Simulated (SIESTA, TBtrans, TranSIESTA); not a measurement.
# 1 layer of graphene between Cu(111) leads, 3.2 Å off each face: electron transport, first of a series, part 2 of 4

Aim: the trend of the conductance over a series that starts from 1 layer of graphene between Cu(111) leads, 3.2 Å off each face. The current runs along the third cell vector; the first and last atoms are layers of the leads.

SIESTA 5.4.2, TranSIESTA 5.4.2 and TBtrans 5.4.2; PBE, numerical atomic orbitals (SZP), PseudoDojo norm-conserving files converted to PSML; Green functions with half-infinite leads (the session's first sound run).

So far. Step 2 (One principal layer of the lead): SIESTA lists orbital radii in bohr. The longest on the lead's atoms, 6.29 bohr, is 3.33 Å, so two such orbitals overlap up to 6.66 Å; the nearest atoms of layers two apart are 8.54 Å apart. The projectors of the pseudopotentials let the Hamiltonian reach a little farther than the overlap.

In doubt: a PseudoDojo file used here is known to give poor structures and forces, which bears on pressures, cells, forces and phonons.

## 3. Self-consistent junction, 0 V, 15 atoms, case layers 1

This step: PBE, numerical atomic orbitals (SZP), PseudoDojo norm-conserving files converted to PSML; open system by non-equilibrium Green functions (TranSIESTA 5.4.2).

Now the junction itself. A periodic cycle gives a start, then the density is found from Green functions with open boundaries, summed on a complex contour that starts below the deepest valence shell.

File DEV.fdf:

```
SystemLabel DEV
NumberOfAtoms 15
NumberOfSpecies 2
%block ChemicalSpeciesLabel
  1 29 Cu
  2 6 C
%endblock ChemicalSpeciesLabel
LatticeConstant 1.0 Ang
%block LatticeVectors
  2.573869 0.000000 0.000000
  1.286934 2.229036 0.000000
  0.000000 0.000000 31.618660
%endblock LatticeVectors
AtomicCoordinatesFormat Ang
%block AtomicCoordinatesAndAtomicSpecies
  0.000000 0.000000 1.050777 1
  1.286934 0.743012 3.152332 1
  2.573869 1.486024 5.253887 1
  0.000000 0.000000 7.355442 1
  1.286934 0.743012 9.456997 1
  2.573869 1.486024 11.558552 1
  2.573869 1.486024 14.758552 2
  0.000000 0.000000 14.758552 2
  2.573869 1.486024 17.958552 1
  0.000000 0.000000 20.060107 1
  1.286934 0.743012 22.161662 1
  2.573869 1.486024 24.263217 1
  0.000000 0.000000 26.364772 1
  1.286934 0.743012 28.466327 1
  2.573869 1.486024 30.567882 1
%endblock AtomicCoordinatesAndAtomicSpecies
XC.Functional GGA
XC.Authors PBE
PAO.BasisSize SZP
PAO.EnergyShift 0.01 Ry
PAO.SplitNorm 0.15
Mesh.Cutoff 300 Ry
ElectronicTemperature 300 K
Spin non-polarized
MaxSCFIterations 200
SCF.MustConverge true
SCF.DM.Tolerance 0.002
SCF.H.Tolerance 0.03 eV
TS.SCF.DM.Tolerance 0.0001
TS.SCF.H.Tolerance 2.205e-04 Ry
SCF.Mixer.Method Pulay
SCF.Mixer.Weight 0.05
SCF.Mixer.History 10
WriteMullikenPop 1
%block kgrid.MonkhorstPack
  10 0 0 0.0
  0 10 0 0.0
  0 0 2 0.0
%endblock kgrid.MonkhorstPack
%block TS.Elecs
  Left
  Right
%endblock TS.Elecs
%block TS.Elec.Left
  HS ELEC.TSHS
  DM-init bulk
  chemical-potential Left
  semi-inf-direction -A3
  electrode-position 1
  bulk true
  Eta 0.0001 eV
  Out-of-core true
  tbt.Out-of-core false
%endblock TS.Elec.Left
%block TS.Elec.Right
  HS ELEC.TSHS
  DM-init bulk
  chemical-potential Right
  semi-inf-direction +A3
  electrode-position end -1
  bulk true
  Eta 0.0001 eV
  Out-of-core true
  tbt.Out-of-core false
%endblock TS.Elec.Right
%block TS.ChemPots
  Left
  Right
%endblock TS.ChemPots
%block TS.ChemPot.Left
  mu V/2
  contour.eq
    begin
      C-Left
      T-Left
    end
%endblock TS.ChemPot.Left
%block TS.Contour.C-Left
  part circle
  from -130.0 eV + V/2 to -10 kT + V/2
  points 40
  method g-legendre
%endblock TS.Contour.C-Left
%block TS.Contour.T-Left
  part tail
  from prev to inf
  points 10
  method g-fermi
%endblock TS.Contour.T-Left
%block TS.ChemPot.Right
  mu -V/2
  contour.eq
    begin
      C-Right
      T-Right
    end
%endblock TS.ChemPot.Right
%block TS.Contour.C-Right
  part circle
  from -130.0 eV - V/2 to -10 kT - V/2
  points 40
  method g-legendre
%endblock TS.Contour.C-Right
%block TS.Contour.T-Right
  part tail
  from prev to inf
  points 10
  method g-fermi
%endblock TS.Contour.T-Right
TS.Elecs.Neglect.Principal true
TS.Contours.Eq.Pole 2.5 eV
%block TS.Contours.nEq
  neq
%endblock TS.Contours.nEq
%block TS.Contour.nEq.neq
  part line
  from -|V|/2 - 5 kT to |V|/2 + 5 kT
  delta 0.02 eV
  method mid-rule
%endblock TS.Contour.nEq.neq
Diag.ParallelOverK true
SaveElectrostaticPotential true
DM.UseSaveDM true
SolutionMethod transiesta
TS.Voltage 0 eV
TS.SCF.dQ.Converge false
TS.Contours.nEq.Eta 0.005 eV
```

On the command line:

```console
$ OMP_NUM_THREADS=1 mpirun -n 4 siesta DEV.fdf > s0.scf0.out
```

Log:

```text
[set-up: chosen lines alone; mixer, timer, moment and ruler lines and repeats of a warning are left out throughout]
                           *  WELCOME TO SIESTA  *
reinit: Reading from file DEV.fdf
reinit: System Label: DEV
Semicore shell(s) with  8 electrons included in the valence for Cu
# WARNING: This information might be incomplete!
siesta: System type = bulk
initatomlists: Number of atoms, orbitals, and projectors:     15   187   250
redata: Spin configuration                          = none
redata: Mesh Cutoff                                 =   300.0000 Ry
redata: Max. number of SCF Iter                     =      200
Total number of electrons:   255.000000
siesta: k-grid: Number of k-points = 116
Electrode: Left has very few k-points in the semi-infinite direction, at least 20 is recommended.
ts: Voltage                                         =    0.0000 Volts
ts: Electronic temperature                          =  300.000000 K
ts: Solution method                                 =    BTD
ts:           >> Electrodes <<
ts: >> Left
ts:   Semi-infinite direction for electrode         = negative wrt. E3
ts:   Chemical shift                                =    0.000000 eV
ts:   Electronic temperature                        =  300.000000 K
ts:   Bulk H, S in electrode region                 =    T
ts: >> Right
ts:   Semi-infinite direction for electrode         = positive wrt. E3
ts:   Chemical shift                                =    0.000000 eV
ts:   Electronic temperature                        =  300.000000 K
ts:   Bulk H, S in electrode region                 =    T
ts:            >> Residual contour <<
ts:    Number of poles                              =   16
ts:          >> Equilibrium contour <<
 Left principal cell is perfect!
 Right principal cell is perfect!
Attempting to read DM, EDM from TSDE file... Failed...
Attempting to read DM from file... Failed...
transiesta: Initialization run using siesta
InitMesh: MESH = 24 x 24 x 360 = 207360
InitMesh: Mesh cutoff (required, used) =   300.000   320.398 Ry
[...]
iscf     Eharris(eV)        E_KS(eV)     FreeEng(eV)     dDmax    Ef(eV) dHmax(eV)
   scf:    1   -64035.676546   -66273.725170   -66273.772432  1.387919  3.367483594.288479
   scf:    2    51896.239564   -30824.013042   -30824.017394  5.807873 17.241193**********
   scf:    3   -76279.983925   -66261.405712   -66261.436888  5.926050  3.254165566.233518
   scf:    4   -65413.470142   -67024.652111   -67024.682135  0.685626  2.021455298.522578
   scf:    5   -67333.314671   -67316.897045   -67316.919326  0.170672  1.849584 50.963373
   scf:    6   -67138.751017   -67271.329627   -67271.349878  0.134981  1.050112139.039114
   scf:    7   -67298.262330   -67290.925104   -67290.937791  0.033347  0.911878121.806209
   scf:    8   -67154.106453   -67316.588117   -67316.600573  0.115307  0.615976135.323263
   scf:    9   -67218.855885   -67342.191046   -67342.206403  0.197709 -2.242987 90.872251
   scf:   10   -67386.873396   -67372.504498   -67372.515502  0.069782 -2.674406 30.143240
   scf:   11   -67376.446263   -67376.287327   -67376.296373  0.020932 -2.672686 16.340736
   scf:   12   -67377.671046   -67377.811344   -67377.822609  0.063056 -2.651566  9.110968
   scf:   13   -67377.029048   -67377.685994   -67377.696095  0.051439 -2.660518  6.825873
   scf:   14   -67372.835011   -67376.981134   -67376.993378  0.132677 -2.689658 17.153204
   scf:   15   -67374.323380   -67377.598877   -67377.607641  0.144193 -2.685244 13.264606
   scf:   16   -67378.316051   -67378.054426   -67378.063305  0.006417 -2.705917  6.122989
   scf:   17   -67377.864093   -67377.966972   -67377.975805  0.001621 -2.703859  8.263278
   scf:   18   -67378.459369   -67378.299633   -67378.311643  0.033902 -2.719735  3.518191
   scf:   19   -67378.294544   -67378.336236   -67378.348389  0.020817 -2.726781  1.582266
   scf:   20   -67377.064087   -67377.883295   -67377.897044  0.047944 -2.781897 11.322404
   scf:   21   -67378.330711   -67378.336413   -67378.348791  0.049388 -2.751820  1.492435
   scf:   22   -67378.316137   -67378.337455   -67378.349525  0.007409 -2.779144  1.735141
   scf:   23   -67378.343665   -67378.345763   -67378.358102  0.007674 -2.779413  0.219555
   scf:   24   -67378.310881   -67378.333506   -67378.345867  0.008741 -2.782728  1.982157
[... further lines left out ...]
ts-q:   140.645    56.621     0.381    56.621     0.391  0.384E-01
ts-scf:    3   -76092.771616   -76094.035980   -76094.035980  0.013738 -2.802298  2.748018
ts-q:   140.620    56.621     0.382    56.621     0.376 -0.168E-02
ts-scf:    4   -76093.382753   -76093.765690   -76093.765690  0.004650 -2.802298  0.452863
ts-q:   140.625    56.621     0.380    56.621     0.376  0.165E-02
ts-scf:    5   -76093.724697   -76093.744126   -76093.744126  0.001453 -2.802298  0.317945
ts-q:   140.622    56.621     0.379    56.621     0.376 -0.214E-02
ts-scf:    6   -76093.722806   -76093.735915   -76093.735915  0.000968 -2.802298  0.067722
ts-q:   140.619    56.621     0.379    56.621     0.376 -0.554E-02
ts-scf:    7   -76093.723506   -76093.731972   -76093.731972  0.001076 -2.802298  0.131288
ts-q:   140.620    56.621     0.379    56.621     0.376 -0.418E-02
ts-scf:    8   -76093.750513   -76093.740389   -76093.740389  0.000278 -2.802298  0.060955
ts-q:   140.622    56.621     0.380    56.621     0.376 -0.149E-02
ts-scf:    9   -76093.773528   -76093.755380   -76093.755380  0.000458 -2.802298  0.090768
ts-q:   140.616    56.621     0.378    56.621     0.375 -0.101E-01
ts-scf:   10   -76093.669009   -76093.718532   -76093.718532  0.001847 -2.802298  0.337567
ts-q:   140.620    56.621     0.378    56.621     0.375 -0.588E-02
ts-scf:   11   -76093.761771   -76093.737520   -76093.737520  0.000973 -2.802298  0.104272
ts-q:   140.620    56.621     0.379    56.621     0.376 -0.550E-02
ts-scf:   12   -76093.753153   -76093.745093   -76093.745093  0.000139 -2.802298  0.137162
ts-q:   140.622    56.621     0.379    56.621     0.376 -0.340E-02
ts-scf:   13   -76093.764048   -76093.753319   -76093.753319  0.000703 -2.802298  0.026468
ts-q:   140.621    56.621     0.379    56.621     0.376 -0.360E-02
ts-scf:   14   -76093.753389   -76093.753477   -76093.753477  0.000098 -2.802298  0.002274
SCF Convergence by DM+H criterion
max |DM_out - DM_in|         :     0.0000981468
max |H_out - H_in|      (eV) :     0.0022739844
     Q(TS) - Q(dev)          :    -0.0035990935
SCF cycle converged after 14 iterations
[...]
siesta: E_KS(eV) =           -67378.3828
[...]
Max    0.389282    constrained
[...]
Max    0.389282    constrained
[...]
transiesta: Charge distribution, target =    255.00000
Total charge                  [Q]  :    254.99640
Device                        [D]  :    140.62135
Left                          [E1] :    56.62069
Left                 / device [C1] :     0.37879
Right                         [E2] :    56.62069
Right                / device [C2] :     0.37556
Other                         [O]  :      0.37931
Excess charge                [dQ]  : -3.59909E-03
[...]
siesta: Final energy (eV):
siesta:  Band Struct. =   -9655.778431
siesta:       Kinetic =   30834.515244
siesta:       Hartree =   49320.033938
siesta:         Edftu =       0.000000
siesta:       Eso     =       0.000000
siesta:    Ext. field =       0.000000
siesta:         Exch. =   -7919.308987
siesta:         Corr. =    -424.088665
siesta:     Bulk bias =       0.000000
siesta:   Exch.-corr. =   -8343.397652
siesta:  Ion-electron = -130500.328370
siesta:       Ion-ion =   -8689.205931
siesta:       Ekinion =       0.000000
siesta: D3 dispersion =       0.000000
siesta:         Total =  -67378.382771
ts:         E-dN  =       0.000000
ts:     Band Stru =   -5236.492625
ts:       Kinetic =   16705.299045
ts:      Ion-elec = -125086.482876
ts:         Total =  -76093.753477
siesta:         Fermi =      -2.802298
siesta: Atomic forces (eV/Ang):
siesta:      1    0.000000    0.000000   -0.002092
siesta:      2   -0.000015   -0.000009   -0.086997
siesta:      3   -0.000022   -0.000012   -0.084527
siesta:      4    0.000027    0.000016    0.172477
siesta:      5   -0.000009   -0.000005   -0.017960
siesta:      6   -0.000052   -0.000030   -0.389282
siesta:      7   -0.000411   -0.000230   -0.005166
siesta:      8    0.000411    0.000230    0.002270
siesta:      9    0.000050    0.000029    0.388421
siesta:     10    0.000009    0.000005    0.017041
siesta:     11   -0.000010   -0.000006   -0.065624
siesta:     12    0.000015    0.000009   -0.000519
siesta:     13   -0.000006   -0.000004    0.012327
siesta:     14    0.000011    0.000006    0.059814
siesta:     15   -0.000001    0.000000    0.002761
siesta: ----------------------------------------
siesta:    Tot   -0.000002    0.000001    0.002946
[...]
WARNING: BASIS_ENTHALPY and BASIS_HARRIS_ENTHALPY files are deprecated. They will be removed in future releases.
[...]
Mulliken Atomic Populations:
Atom #   charge [q] valence [e]  Species
     1    -0.000000   19.000000  Cu
     2     0.000385   18.999615  Cu
     3    -0.000129   19.000129  Cu
     4    -0.032984   19.032984  Cu
     5    -0.095916   19.095916  Cu
     6     0.170245   18.829755  Cu
     7    -0.043681    4.043681  C
     8    -0.035600    4.035600  C
     9     0.170098   18.829902  Cu
    10    -0.095953   19.095953  Cu
    11    -0.020814   19.020814  Cu
    12    -0.013923   19.013923  Cu
    13     0.001677   18.998323  Cu
    14     0.000194   18.999806  Cu
    15     0.000000   19.000000  Cu
--------------------
 Total     0.003599
[...]
Job completed
Job completed
```

Wall time 66 s (4 MPI ranks of Arm Neoverse V2, shared host); peak memory 0.76 GiB.

This step gave:

```
orbitals                         : 187
excess charge of the open region : -0.0036 e
```

The potential energy less E_F, planar mean oscillates, so the rows of the table below give means over windows of 2.11 Å about each position, cut where the curve ends. Its maxima inside the range that stand out by 2 % of the span (Å: eV): 2.1: 0.267, 4.2: 0.234, 6.3: 0.223, 8.4: 0.259, 10.5: 0.0132, 13.3: 4.15, 16.2: 4.15, 19.0: -0.00303, 21.1: 0.250, 23.2: 0.251, 25.3: 0.238, 27.4: 0.263, 29.5: 0.282. Its minima: 1.1: -25.2, 3.2: -25.2, 5.3: -25.2, 7.4: -25.1, 9.5: -25.2, 11.6: -25.2, 14.8: -26.0, 17.9: -25.2, 20.0: -25.1, 22.1: -25.0, 24.2: -25.2, 26.3: -25.2, 28.5: -25.2, 30.6: -25.2.

Electrostatic, planar mean. Potential energy less E_F, planar mean against z; means over each step:

| z (Å) | potential energy less E_F, planar mean (eV) |
| --- | --- |
| 1.05 | -9.57 |
| 3.17 | -9.59 |
| 5.28 | -9.62 |
| 7.39 | -9.55 |
| 9.50 | -9.67 |
| 11.61 | -9.54 |
| 13.72 | -3.15 |
| 15.83 | -2.85 |
| 17.94 | -9.57 |
| 20.05 | -9.67 |
| 22.16 | -9.54 |
| 24.27 | -9.61 |
| 26.38 | -9.59 |
| 28.49 | -9.57 |
| 30.60 | -10.1 |

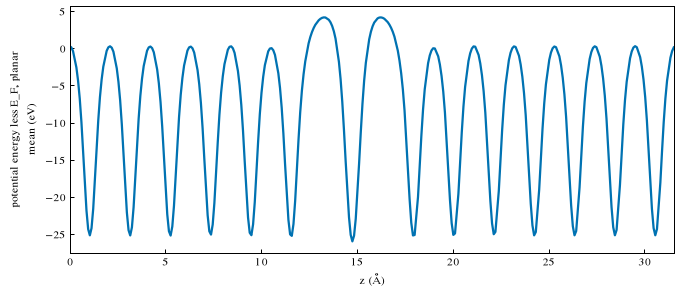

Potential energy less E_F, planar mean against z.

The open region is not held to a fixed charge; it ends 0.0036 electron under neutrality, which is small.

## 4. T(E) at 0 V, 15 atoms, case layers 1

This step: PBE, numerical atomic orbitals (SZP), PseudoDojo norm-conserving files converted to PSML; open system by non-equilibrium Green functions (TBtrans 5.4.2).

With the Hamiltonian fixed, the transmission follows on an energy grid along the real axis; no further self-consistency is needed.

File TBT.fdf:

```
TS.Voltage 0 eV
%block TBT.k
  20 0 0 0.0
  0 20 0 0.0
  0 0 1 0.0
%endblock TBT.k
%block TBT.Contour.line
  from -1.02 eV to 1.02 eV
  delta 0.04 eV
  method mid-rule
%endblock TBT.Contour.line
TBT.T.Bulk true
TBT.DOS.Gf true
TBT.T.Eig 0
TBT.Elecs.Eta 0.0001 eV
%include DEV.fdf
```

On the command line:

```console
$ OMP_NUM_THREADS=1 mpirun -n 4 tbtrans TBT.fdf > s0.tbt0.out
```

Log:

```text
[set-up: chosen lines alone; mixer, timer, moment and ruler lines and repeats of a warning are left out throughout]
                           *  WELCOME TO TBtrans  *
reinit: Reading from file TBT.fdf
reinit: System Label: DEV
tbt: Number of transport k-points = 202
tbt: Electronic temperature (reference)             =  300.0000 K
tbt: No applied bias
tbt:           >> Electrodes <<
tbt: >> Left
tbt:   Chemical shift                               =    0.000000 eV
tbt:   Electronic temperature                       =  300.000000 K
tbt:   Electrode self-energy imaginary Eta          =  0.1000E-03 eV
tbt: >> Right
tbt:   Chemical shift                               =    0.000000 eV
tbt:   Electronic temperature                       =  300.000000 K
tbt:   Electrode self-energy imaginary Eta          =  0.1000E-03 eV
ts:              >> TBtrans contour <<
 Left principal cell is perfect!
 Right principal cell is perfect!
Region (9): [A]-device
  [ 4 -- 12 ]
  [ 1 -- 3 ]
  [ 4 -- 6 ]
  [ 13 -- 15 ]
  [ 10 -- 12 ]
Region (4): [TRI] device region
tbt: [memory] sum of electrode and sparse: 2.978 MB
tbt: Estimated file size of DEV.TBT.nc: 7.477 MB
[...]
Currents (ensure entire Fermi function window):
Left -> Right, V [V] / I [A]:  0.00000     V /  0.00000     A
Left -> Right, V [V] / P [W]:  0.00000     V /  0.00000     W
```

Elapsed: 21 s, on 4 MPI ranks; peak memory 0.17 GiB.

Numbers from this step:

* transmission at the Fermi level: 0.02782
* open channels of the lead: 0.8022
* conductance: 0.02807 G₀
* conductance per area: 3.79e13 S/m²
* thermopower: -3.532 μV/K

One spin. Table of transmission by energy, zero at the Fermi level:

| energy (eV) | transmission |
| --- | --- |
| -1.000 | 0.0226 |
| -0.920 | 0.0227 |
| -0.800 | 0.0232 |
| -0.720 | 0.0235 |
| -0.600 | 0.0238 |
| -0.520 | 0.0240 |
| -0.400 | 0.0244 |
| -0.320 | 0.0251 |
| -0.200 | 0.0262 |
| -0.120 | 0.0270 |
| 0.000 | 0.0278 |
| 0.120 | 0.0306 |
| 0.200 | 0.0335 |
| 0.320 | 0.0456 |
| 0.400 | 0.0572 |
| 0.480 | 0.0682 |
| 0.600 | 0.0769 |
| 0.680 | 0.109 |
| 0.720 | 0.0864 |
| 0.800 | 0.0837 |
| 0.880 | 0.0894 |
| 1.000 | 0.0962 |

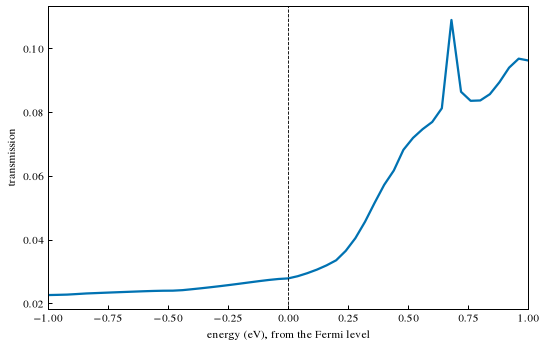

Transmission against energy.

At the mean Fermi level; k in fractions of b1, b2. Transmission by k, the first 40 of 202 rows:

| k1 | k2 | weight | t |
| --- | --- | --- | --- |
| -0.45 | -1.98e-17 | 0.005 | 0.01036 |
| -0.4 | 3.68e-18 | 0.005 | 0.01033 |
| -0.35 | -1.00e-17 | 0.005 | 0.02289 |
| -0.3 | -6.07e-18 | 0.005 | 0.03293 |
| -0.25 | -3.05e-18 | 0.005 | 0.04622 |
| -0.2 | 1.84e-18 | 0.005 | 0.06696 |
| -0.15 | -3.04e-18 | 0.005 | 0.09917 |
| -0.1 | 9.21e-19 | 0.005 | 0.09962 |
| -0.05 | 4.61e-19 | 0.005 | 8.51e-9 |
| 0 | 0 | 0.0025 | 9.22e-10 |
| 0.5 | 6.10e-18 | 0.0025 | 0.07531 |
| -0.45 | 0.05 | 0.005 | 0.04756 |
| -0.4 | 0.05 | 0.005 | 0.001347 |
| -0.35 | 0.05 | 0.005 | 0.01717 |
| -0.3 | 0.05 | 0.005 | 0.02732 |
| -0.25 | 0.05 | 0.005 | 0.03789 |
| -0.2 | 0.05 | 0.005 | 0.05341 |
| -0.15 | 0.05 | 0.005 | 0.07783 |
| -0.1 | 0.05 | 0.005 | 0.1114 |
| -0.05 | 0.05 | 0.005 | 0.006903 |
| 0 | 0.05 | 0.005 | 8.51e-9 |
| 0.05 | 0.05 | 0.005 | 8.51e-9 |
| 0.1 | 0.05 | 0.005 | 0.006885 |
| 0.15 | 0.05 | 0.005 | 0.1114 |
| 0.2 | 0.05 | 0.005 | 0.07783 |
| 0.25 | 0.05 | 0.005 | 0.05341 |
| 0.3 | 0.05 | 0.005 | 0.03789 |
| 0.35 | 0.05 | 0.005 | 0.02732 |
| 0.4 | 0.05 | 0.005 | 0.01717 |
| 0.45 | 0.05 | 0.005 | 0.001343 |
| 0.5 | 0.05 | 0.005 | 0.04754 |
| -0.45 | 0.1 | 0.005 | 8.00e-9 |
| -0.4 | 0.1 | 0.005 | 0.01133 |
| -0.35 | 0.1 | 0.005 | 0.008448 |
| -0.3 | 0.1 | 0.005 | 0.02164 |
| -0.25 | 0.1 | 0.005 | 0.03044 |
| -0.2 | 0.1 | 0.005 | 0.04129 |
| -0.15 | 0.1 | 0.005 | 0.0576 |
| -0.1 | 0.1 | 0.005 | 0.08202 |
| -0.05 | 0.1 | 0.005 | 0.1114 |

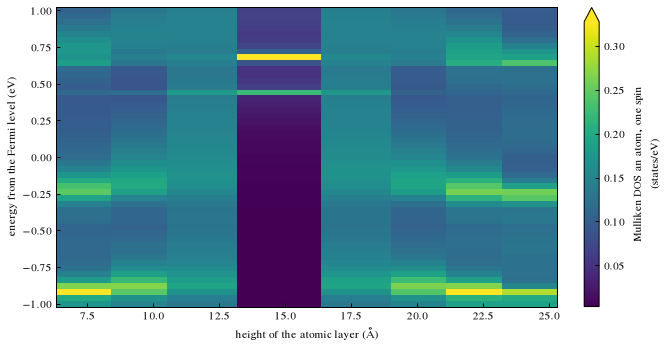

Mulliken DOS an atom, one spin over height of the atomic layer and energy from the Fermi level.

One spin. Open channels of the lead against energy, zero at the Fermi level:

| energy (eV) | open channels of the lead |
| --- | --- |
| -1.000 | 0.647 |
| -0.920 | 0.677 |
| -0.800 | 0.682 |
| -0.720 | 0.682 |
| -0.600 | 0.712 |
| -0.520 | 0.712 |
| -0.400 | 0.727 |
| -0.320 | 0.757 |
| -0.200 | 0.802 |
| -0.120 | 0.802 |
| 0.000 | 0.802 |
| 0.120 | 0.802 |
| 0.200 | 0.788 |
| 0.320 | 0.787 |
| 0.400 | 0.787 |
| 0.480 | 0.817 |
| 0.600 | 0.827 |
| 0.720 | 0.847 |
| 0.800 | 0.847 |
| 0.880 | 0.847 |
| 1.000 | 0.832 |

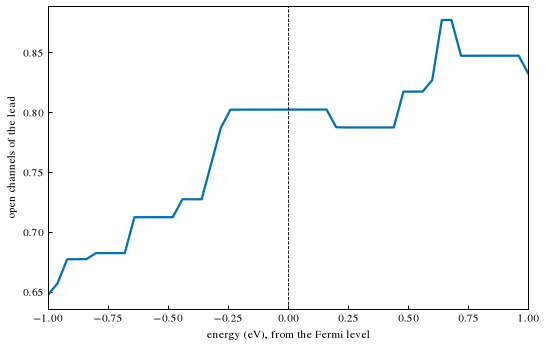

Open channels of the lead against energy.

One spin; device region. The density of states, device by energy, zero at the Fermi level; read off at these points:

| energy (eV) | density of states, device (states/eV) |
| --- | --- |
| -1.000 | 1.12 |
| -0.920 | 1.78 |
| -0.880 | 1.61 |
| -0.760 | 1.03 |
| -0.640 | 0.896 |
| -0.520 | 0.839 |
| -0.400 | 0.864 |
| -0.280 | 1.23 |
| -0.240 | 1.45 |
| -0.160 | 1.28 |
| -0.040 | 1.03 |
| 0.000 | 0.973 |
| 0.040 | 0.959 |
| 0.160 | 0.896 |
| 0.280 | 0.856 |
| 0.400 | 0.835 |
| 0.440 | 1.35 |
| 0.520 | 0.910 |
| 0.640 | 1.35 |
| 0.680 | 1.90 |
| 0.760 | 1.21 |
| 0.880 | 1.08 |
| 1.000 | 0.988 |

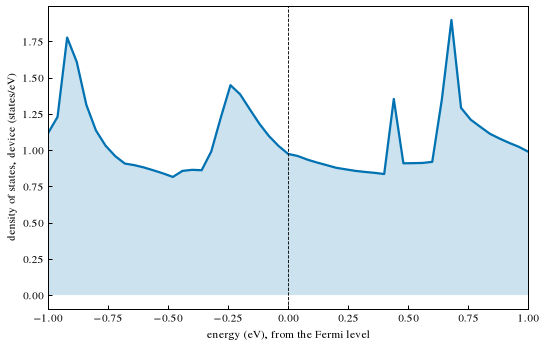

Density of states, device, plotted against energy.

The conductance is 0.0281 G0. The thermopower is negative, since T(E) rises through the Fermi level. By hand: With G0 = 2e²/h = 77.48 µS, G = 0.0281 × 77.48 µS = 2.17 µS, a resistance of 460 kΩ a cell. Mott's formula S = −(π²k²T/3e) d ln T/dE has the factor 7.33 µV/K × eV at 300 K; T(−0.05 eV) = 0.02756 and T(+0.05 eV) = 0.02875 give a slope of 0.422 per eV and S ≈ -3.09 µV/K, against -3.53 from the full integral. Per area that is a resistance of 0.0264 Ω µm². The largest transmission lies at k = (-0.10, 0.05), 0.11.

(Continued in part 3 of 4.)

[Logs are printed without paths, hosts, clocks, repeated set-up lines and the standing remarks that a program may print on its own settings, such as how far it seeks lower states.]

[Hosts, paths, dates, database ids (printed as entryN), source tags and the programs' standing remarks are cut or masked in the printed files.]

[The hand estimate by Mott's formula is printed only where it lies within 25 % of the full integral.]
